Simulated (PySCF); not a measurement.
C4H7B2ClF2 (SMILES BC[C@H](Cl)C(=C)B(F)F)

The calculation's input:

```
{"job": {"kind": "nmr", "xc": "PBE0", "basis": "pcSseg-1"}, "charge": 0, "multiplicity": 1}
B      1.528101     0.154673     1.468898
C      1.524693     0.192869    -0.100041
C      0.418007    -0.601232    -0.790309
Cl     0.686566    -0.579690    -2.573527
C     -0.939602    -0.030897    -0.461104
C     -1.391391     1.071886    -1.064176
B     -1.799740    -0.746951     0.623436
F     -1.493037    -1.920503     1.139798
F     -2.920064    -0.230892     1.089357
H      2.232684     0.887237     2.043352
H      0.868536    -0.608681     2.056063
H      2.491120    -0.204849    -0.430541
H      1.502357     1.220295    -0.472183
H      0.466286    -1.653824    -0.505072
H     -2.348115     1.492501    -0.806254
H     -0.834002     1.567003    -1.843389
```

Command:

```sh
OMP_NUM_THREADS=1 python probes_run.py task.json out
```

Geometry: GFN2-xTB.

All numbers below come from PBE0/pcSseg-1, SCF density, gas phase, non-relativistic in PySCF.

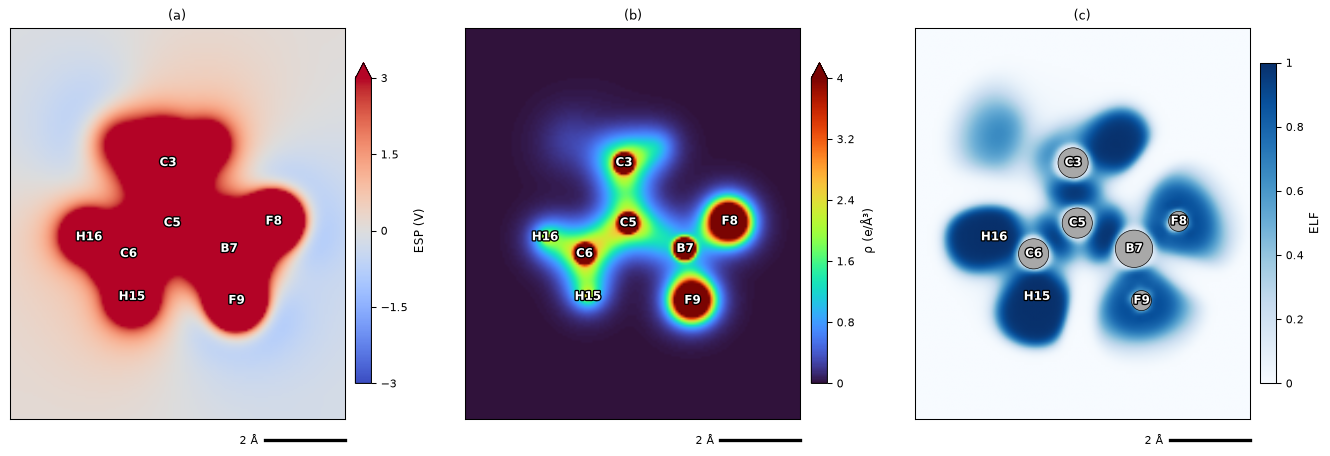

Figure 1. (a) molecular electrostatic potential; (b) electron density; (c) electron localisation function on the plane of atoms C3, C5 and C6. Grey discs cover the atomic cores in the ELF map.

Q: What does the map show?

A:
- Atoms in the plane: C, B, F and H.
- B–F (1.32 Å): ρ at the midpoint is about 2.3 e/Å³; the ELF peaks at about 0.85 between the atoms; a shared but strongly polarised pair.
- C–C (1.34 Å): ρ at the midpoint is about 2.3 e/Å³; the ELF peaks at about 0.95 between the atoms; a multiple bond.
- C–B (1.56 Å): ρ is about 1.5 e/Å³ halfway; the ELF peaks at about 1 between the atoms; a covalent bond.
- C–H (1.08 Å): the density is about 2.1 e/Å³ at the midpoint; the ELF climbs to about 1 towards the hydrogen, as it does in any bond to H: a covalent bond by its length.
- C–C (1.51 Å): ρ at the midpoint is about 1.7 e/Å³; the ELF peaks at about 0.95 between the atoms: a covalent bond.
- The ELF also peaks beside F9 and F8, away from the bonds: lone-pair regions.
- In this plane, outside the dense part of the molecule, the potential is most negative (−0.8 V) near F9.

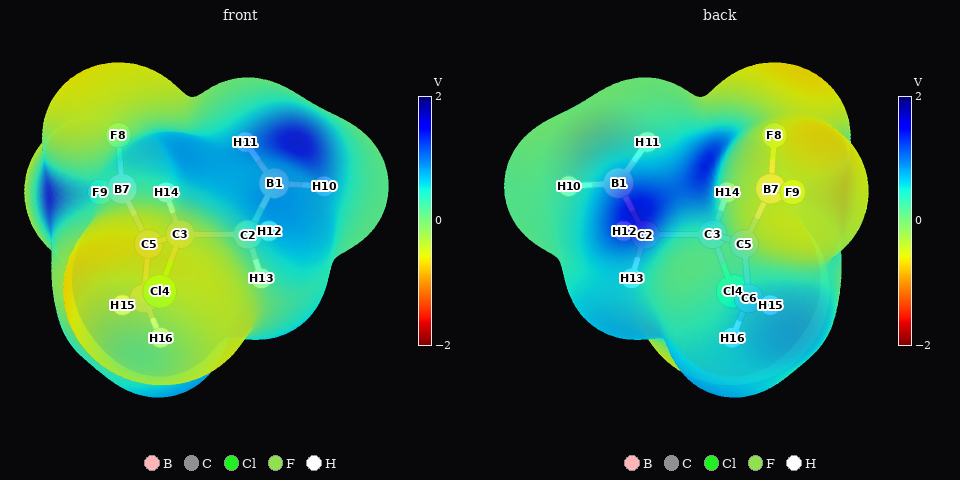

Figure 2. The molecular electrostatic potential painted on the density surface at 0.001 e/bohr³, seen from the front and from behind; the colour scale runs from red (negative) to blue (positive).

Q: Describe the electrostatic potential map.

A: The most negative region (about −0.7 V) lies over Cl4, F8 and F9, the most positive (about +1.5 V) over B1 and B7.

Run time: the PBE0/pcSseg-1 NMR shielding run behind this (16 atoms in its input) took 1.9 min (wall time) on one thread of AMD EPYC, with a peak memory of 0.85 GiB. The host was shared, so the time is rough.
